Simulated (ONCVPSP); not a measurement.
# Dy: pseudopotential generation

Dysprosium (Dy, Z = 66), core [Kr] 4d10, reference valence 4f10 5s2 5p6 6s1.5 6p0.5, valence charge 20. Level asked for: ONCV potential, PBE, scalar-relativistic, made with ONCVPSP 4.0.1.

Input:
```
# ATOM AND REFERENCE CONFIGURATION
# atsym  z   nc   nv     iexc    psfile
  Dy 66.00    9    5        4      upf
#
#   n    l    f
    1    0    2.00
    2    0    2.00
    2    1    6.00
    3    0    2.00
    3    1    6.00
    3    2   10.00
    4    0    2.00
    4    1    6.00
    4    2   10.00
    4    3   10.00
    5    0    2.00
    5    1    6.00
    6    0    1.50
    6    1    0.50
#
# PSEUDOPOTENTIAL AND OPTIMIZATION
# lmax
    3
#
#   l,   rc,      ep,       ncon, nbas, qcut
    0    2.55    0.00    4    9    5.00
    1    2.40    0.00    4    6    5.40
    2    1.95    0.47    3    6    5.30
    3    1.30    0.00    4    9   15.80
#
# LOCAL POTENTIAL
# lloc, lpopt,  rc(5),   dvloc0
    4    5    1.00    3.00
#
# VANDERBILT-KLEINMAN-BYLANDER PROJECTORs
# l, nproj, debl
    0    2    0.80
    1    2    2.30
    2    1    2.10
    3    2    0.70
#
# MODEL CORE CHARGE
# icmod, fcfact, rcfact
    1    0.75    0.00
#
# LOG DERIVATIVE ANALYSIS
# epsh1, epsh2, depsh
   -3.00    5.00    0.02
#
# OUTPUT GRID
# rlmax, drl
    6.00    0.01
#
# TEST CONFIGURATIONS
# ncnf
    4
# nvcnf
#   n    l    f
    5
    4    3   10.00
    5    0    2.00
    5    1    6.00
    6    0    2.00
    6    1    0.00
#
    5
    4    3   10.00
    5    0    2.00
    5    1    6.00
    6    0    1.00
    6    1    0.00
#
    5
    4    3   10.00
    5    0    2.00
    5    1    6.00
    6    0    0.00
    6    1    0.00
#
    5
    4    3   10.00
    5    0    2.00
    5    1    6.00
    6    0    0.00
    6    1    1.00
#
```

Hardware: 1 CPU thread, shared host.

Command:
```bash
oncvpsp.x < Dy.dat > Dy.out
```

The program's output (extracts):
```
ONCVPSP  (Optimized Norm-Conservinng Vanderbilt PSeudopotential)
scalar-relativistic version 4.0.1

ONCVPSP  (Optimized Norm-Conservinng Vanderbilt PSeudopotential)
scalar-relativistic version 4.0.1 03/01/2019

While it is not required under the terms of the GNU GPL, it is
suggested that you cite D. R. Hamann, Phys. Rev. B 88, 085117 (2013)
in any publication utilizing these pseudopotentials.

test_data: must have ncon+3 <= nbas <= ncon+5, l=   1
 for nproj=2
ERROR: test_data found   1 ERROR; stopping
```

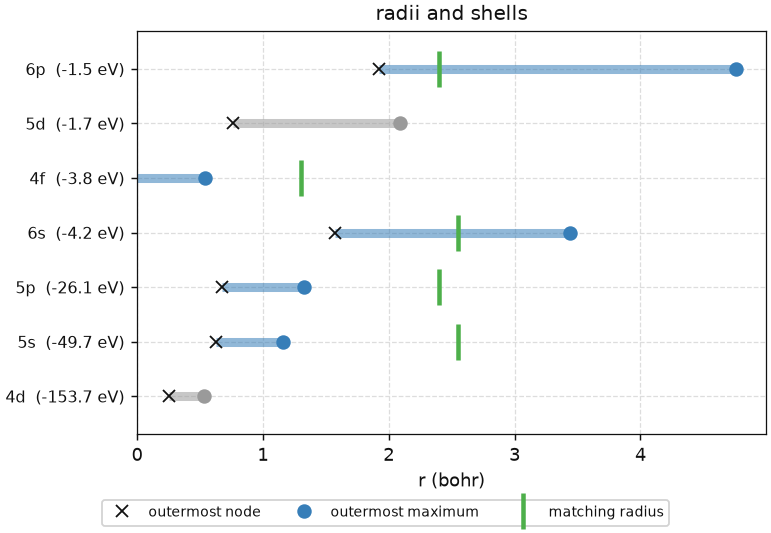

Fig. 1: Outer shells of the all-electron reference atom: each bar runs from the outermost node (or the nucleus) to the outermost maximum of u(r); the tick is the radius chosen for the pseudo-wave. Shells without a tick have no pseudo-wave of their own. Levels, nodes and maxima are from ld1.x, scalar-relativistic.

- Radii against the shells: 5s: 2.55 bohr, outside the maximum; 5p: 2.40 bohr, outside the maximum; 6s: 2.55 bohr, between node and maximum; 4f: 1.30 bohr, outside the maximum; 6p: 2.40 bohr, between node and maximum.

Outcome:

| quantity | value |
| --- | --- |
| outcome | refused by the program |

Diagnosis:

The generator stopped with the message “test_data: must have ncon+3 <= nbas <= ncon+5, l= 1”. In words: the input breaks a rule of the program on the basis size: nbas must lie between ncon + 3 and ncon + 5.

Time and hardware: the ONCVPSP run behind this lasted 0.01 s of wall time on one thread (processor not recorded).
